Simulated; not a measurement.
CH3BrFIn

```xyz
7

C     0.1769    0.0888   -0.8649
Br   -1.6667   -0.1331   -0.2099
F     1.1113   -2.1515    0.8778
In   -0.6410   -2.6801    1.7839
H     0.4812    1.1109   -0.6155
H     0.1491   -0.0648   -1.9488
H     0.7761   -0.6719   -0.3434
```

Geometry: B3LYP-D3(BJ)/def2-SVP; core potentials replace the inner electrons of In.

Level of theory: isolated molecule in a Gaussian basis; Kohn-Sham density functional theory, functional PBE0.

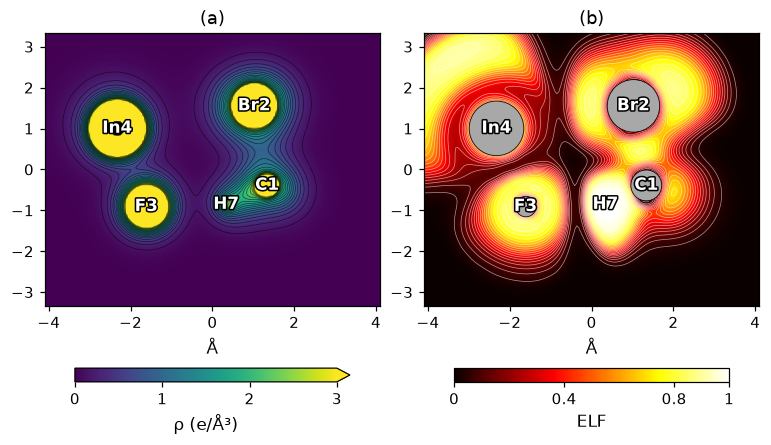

Figure 1. (a) electron density; (b) electron localisation function on the plane of atoms Br2, C1 and H7. Grey discs cover the atomic cores in the ELF map.

Q: Interpret the plot.

A: The section cuts through C, Br, F, In and H sites.
C–Br (1.97 Å): the density is about 1 e/Å³ at the midpoint; the ELF peaks at about 0.85 between the atoms: a shared electron pair.
In–F (2.04 Å): the density is about 0.63 e/Å³ at the midpoint; the ELF is about 0.10 at the midpoint.
C–H (1.10 Å): ρ at the midpoint is about 2.1 e/Å³; the ELF climbs to about 1 towards the hydrogen, as it does in any bond to H: a covalent bond by its length.
The ELF also peaks beside F3 and Br2, away from the bonds: lone-pair regions.

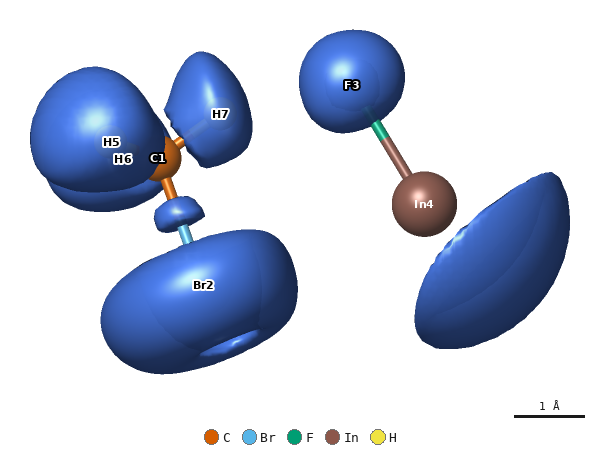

Figure 2. Isosurface of the electron localisation function at 0.75 (blue), seen at a tilt. Only the valence region is drawn (cores and ρ < 0.01 e/Å³ removed).

Q: Describe the localisation domains.

A: At this value the surface marks out one region between bonded Br–C atoms (shared pairs), three regions around hydrogen nuclei, one lobe on In, pointing away from the bonds (lone pairs), one region wrapped around Br (its valence shell) and one region wrapped around F (its valence shell).

Cost: the run behind this (7 atoms in its input) took 8.7 s on 2 threads of Intel Xeon at 2.7 GHz. Command: `dft run input.yaml --threads 2 --pin off --max-ram 4350MiB --events-out events.jsonl --progress --plain --runs-dir runs`. The host was shared, and the program was a development build.
